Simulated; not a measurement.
# Geometry relaxation of SiH$_{3}$F

System: SiH$_{3}$F.
Method: B2PLYP/6-31G*, RKS.

The geometry comes from this level: PBE0-D4/def2-TZVP. Figures and captions count atoms from 1; the log counts them from 0 in places.

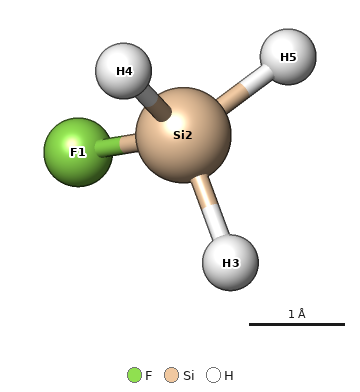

The starting structure (ball-and-stick view, seen at a tilt; atoms are numbered from 1 in the order of the input). Bond lengths as drawn: F–Si 1.60 Å and H–Si 1.48 Å.

Input file:
```yaml
crystal:
  periodic: [false, false, false]
  atoms:
    - {symbol: F, position_ang: [-1.274600, 0.162800, 0.858000]}
    - {symbol: Si, position_ang: [0.043300, -0.019300, -0.030700]}
    - {symbol: H, position_ang: [-0.367800, -0.192600, -1.443700]}
    - {symbol: H, position_ang: [0.768600, -1.217900, 0.451600]}
    - {symbol: H, position_ang: [0.880500, 1.193400, 0.123400]}
basis:
  gaussian: {orbitals: "6-31G*"}
hamiltonian: {xc: {name: B2PLYP}}
accuracy: high
relax: {f_tol: 0.002}
```

Command:
```bash
dft run job.yaml --threads 1 --pin off --max-ram 3480MiB --events-out events.jsonl --progress --plain --runs-dir runs
```

What the program printed:
```
The last accepted step is kept in runs//last_step.txt (removed where the run ends without a failure and the disk answers)
Functional definition: B2PLYP
  name "B2PLYP"
  parameter a = 0.53
  parameter c = 0.27
  exchange = (1 - a)*b88_x + a*exact_x
  correlation = (1 - c)*lyp_c + c*(mp2_os + mp2_ss)
819 factors; integrals over basis functions are off by at most 2.2e-9 eV
mean field evaluation 1: about -10634.8176 eV, gradient 2.6e1 eV
mean field evaluation 2: about -10634.8184 eV, gradient 2.6e1 eV
mean field evaluation 4: about -10635.8273 eV, gradient 6.4e-1 eV
mean field evaluation 8: about -10635.8285 eV, gradient 1.5e-3 eV
mean field evaluation 16: about -10635.8285 eV, gradient 6.9e-8 eV
mean field -10635.82848334 eV, -390.8594875393 hartree, gradient 6.9e-8 eV, S^2 0.000000; 0 other end points of the search recorded, 0 dependent functions left out
6 core orbitals not correlated: weight in the atoms' cores, before any rotation towards them, 1.000 or more for the frozen orbitals, at most 0.000 for the correlated occupied ones
reference -10635.82850408 eV, -390.8594883016 hartree; 7, 7 occupied and 27, 27 virtual orbitals, 819 factors
second order -8.32938063 eV of doubles, -0.00000000 eV of singles
the calculation of the forces begins
relax step   1: F+E_penalty+E_count = -10638.07741611 eV  Δ(F+E_penalty+E_count) = +0.000e0 eV  max|allowed force component| = 4.194e-1 eV/Å  Δτ_max = 0.0000 Å  (31 SCF iters, accepted)
these checks for a lower state are left out or cut short: starts, cluster_reference, orbital_swaps, neighbouring_geometries, increment
819 factors; integrals over basis functions are off by at most 2.2e-9 eV
mean field -10635.82996843 eV, -390.8595421152 hartree, gradient 1.1e-8 eV, S^2 0.000000; 0 other end points of the search recorded, 0 dependent functions left out
6 core orbitals not correlated: weight in the atoms' cores, before any rotation towards them, 1.000 or more for the frozen orbitals, at most 0.000 for the correlated occupied ones
reference -10635.82998918 eV, -390.8595428777 hartree; 7, 7 occupied and 27, 27 virtual orbitals, 819 factors
second order -8.34247385 eV of doubles, -0.00000000 eV of singles
the calculation of the forces begins
relax step   2: F+E_penalty+E_count = -10638.08243637 eV  Δ(F+E_penalty+E_count) = -5.020e-3 eV  max|allowed force component| = 2.164e-1 eV/Å  Δτ_max = 0.0176 Å  (40 SCF iters, accepted)
these checks for a lower state are left out or cut short: starts, cluster_reference, orbital_swaps, neighbouring_geometries, increment
819 factors; integrals over basis functions are off by at most 2.2e-9 eV
mean field evaluation 32: about -10635.8288 eV, gradient 1.3e-4 eV
mean field -10635.82883734 eV, -390.8595005487 hartree, gradient 2.4e-8 eV, S^2 0.000000; 0 other end points of the search recorded, 0 dependent functions left out
6 core orbitals not correlated: weight in the atoms' cores, before any rotation towards them, 1.000 or more for the frozen orbitals, at most 0.000 for the correlated occupied ones
reference -10635.82885810 eV, -390.8595013114 hartree; 7, 7 occupied and 27, 27 virtual orbitals, 819 factors
second order -8.34957117 eV of doubles, -0.00000000 eV of singles
the calculation of the forces begins
relax step   3: F+E_penalty+E_count = -10638.08322156 eV  Δ(F+E_penalty+E_count) = -7.852e-4 eV  max|allowed force component| = 6.548e-2 eV/Å  Δτ_max = 0.0035 Å  (35 SCF iters, accepted)
these checks for a lower state are left out or cut short: starts, cluster_reference, orbital_swaps, neighbouring_geometries, increment
819 factors; integrals over basis functions are off by at most 2.2e-9 eV
mean field -10635.82830702 eV, -390.8594810597 hartree, gradient 1.1e-8 eV, S^2 0.000000; 0 other end points of the search recorded, 0 dependent functions left out
6 core orbitals not correlated: weight in the atoms' cores, before any rotation towards them, 1.000 or more for the frozen orbitals, at most 0.000 for the correlated occupied ones
reference -10635.82832778 eV, -390.8594818225 hartree; 7, 7 occupied and 27, 27 virtual orbitals, 819 factors
second order -8.35180137 eV of doubles, -0.00000000 eV of singles
the calculation of the forces begins
relax step   4: F+E_penalty+E_count = -10638.08329339 eV  Δ(F+E_penalty+E_count) = -7.183e-5 eV  max|allowed force component| = 9.912e-4 eV/Å  Δτ_max = 0.0014 Å  (35 SCF iters, accepted)
819 factors; integrals over basis functions are off by at most 2.2e-9 eV
mean field evaluation 64: about -10635.8283 eV, gradient 4.9e-6 eV
```

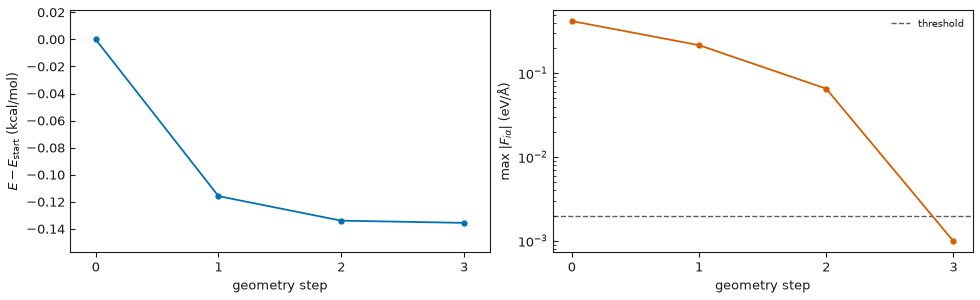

Progress of the relaxation, step by step (the first geometry is step 0 here and step 1 in the log).

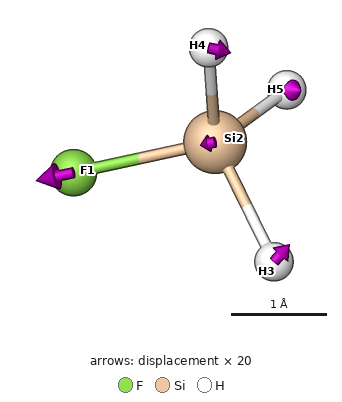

The starting structure with the displacements as pink arrows, magnified 20 times (ball-and-stick view, seen at a tilt). The two geometries are laid on each other by the best rigid fit. F1 moves most after the best rigid fit: 0.022 Å. Largest moves by element: F 0.022 Å, H 0.013 Å, Si 0.009 Å. Distances before and after: F1–Si2 1.600 → 1.613 Å. Over 3 geometry steps the energy falls by 0.14 kcal/mol. Largest force component: 0.42 eV/Å at the start, 0.00099 eV/Å at the end. (Atoms are counted from 1 in the order of the input.)

```
mean field -10635.82830702 eV, -390.8594810597 hartree, gradient 1.1e-8 eV, S^2 0.000000; 1 other end points of the search recorded, 0 dependent functions left out
6 core orbitals not correlated: weight in the atoms' cores, before any rotation towards them, 1.000 or more for the frozen orbitals, at most 0.000 for the correlated occupied ones
reference -10635.82832778 eV, -390.8594818225 hartree; 7, 7 occupied and 27, 27 virtual orbitals, 819 factors
second order -8.35180137 eV of doubles, -0.00000000 eV of singles
the calculation of the forces begins
Total energy: -10638.08331415 eV, -390.9423510431 hartree
Atom 0 at    -1.292367     0.165259     0.869979 Å, force    -0.000405     0.000041     0.000271 eV/Å
Atom 1 at     0.036051    -0.018323    -0.025848 Å, force     0.000991    -0.000091    -0.000648 eV/Å
Atom 2 at    -0.355178    -0.193075    -1.443078 Å, force     0.000036     0.000035     0.000462 eV/Å
Atom 3 at     0.775106    -1.212914     0.442009 Å, force    -0.000306     0.000358    -0.000100 eV/Å
Atom 4 at     0.886388     1.185453     0.115539 Å, force    -0.000316    -0.000344     0.000015 eV/Å
Dipole moment:     0.224141    -0.030980    -0.151152 e Å
```

Trajectory as extended XYZ (Å, eV, eV/Å), 4 frames, from step=1 to step=4:
```
5
Properties=species:S:1:pos:R:3:forces:R:3 step=1 energy=-10638.07742
F    -1.2746    0.1628    0.8580   -0.4194   0.0581   0.2829
Si    0.0433   -0.0193   -0.0307    0.2307  -0.0326  -0.1579
H    -0.3678   -0.1926   -1.4437    0.0882  -0.0046  -0.0043
H     0.7686   -1.2179    0.4516    0.0520   0.0274  -0.0655
H     0.8805    1.1934    0.1234    0.0485  -0.0483  -0.0552
5
Properties=species:S:1:pos:R:3:forces:R:3 step=2 energy=-10638.08244
F    -1.2891    0.1648    0.8678   -0.1989   0.0275   0.1342
Si    0.0336   -0.0180   -0.0242    0.2164  -0.0299  -0.1465
H    -0.3553   -0.1930   -1.4426   -0.0026   0.0013   0.0089
H     0.7748   -1.2126    0.4420   -0.0072   0.0053   0.0010
H     0.8860    1.1852    0.1156   -0.0076  -0.0041   0.0024
5
Properties=species:S:1:pos:R:3:forces:R:3 step=3 energy=-10638.08322
F    -1.2920    0.1652    0.8697   -0.0511   0.0071   0.0345
Si    0.0349   -0.0182   -0.0251    0.0655  -0.0091  -0.0442
H    -0.3547   -0.1931   -1.4429   -0.0041   0.0008   0.0043
H     0.7752   -1.2126    0.4416   -0.0051   0.0017   0.0026
H     0.8865    1.1851    0.1153   -0.0052  -0.0005   0.0028
5
Properties=species:S:1:pos:R:3:forces:R:3 step=4 energy=-10638.08329
F    -1.2924    0.1653    0.8700   -0.0004   0.0000   0.0003
Si    0.0361   -0.0183   -0.0258    0.0010  -0.0001  -0.0006
H    -0.3552   -0.1931   -1.4431    0.0000   0.0000   0.0005
H     0.7751   -1.2129    0.4420   -0.0003   0.0004  -0.0001
H     0.8864    1.1855    0.1155   -0.0003  -0.0003   0.0000
```

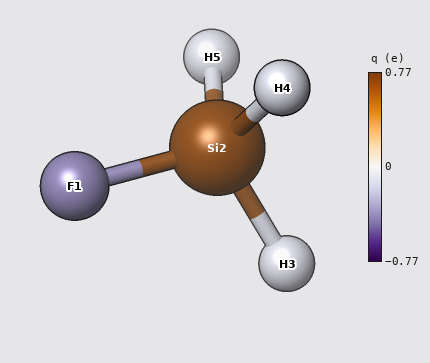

Mulliken charges, as the colour of each atom (ball-and-stick view, seen at a tilt; atoms are numbered from 1 in the order of the input). By element: F −0.41, Si +0.73 and H −0.11 e.

Results in brief:

- outcome: converged
- total energy: −390.942351 hartree
- SCF energy: −390.859482 hartree
- basis functions: 40
- largest force: 0.001 eV/Å
- SCF solution under orbital rotations: stable
- dipole moment: 1.31 D
- hardware: 1 thread of Arm Neoverse V2, 24 GiB of memory available, shared host
- wall time: 23 s
- peak memory: 0.13 GiB
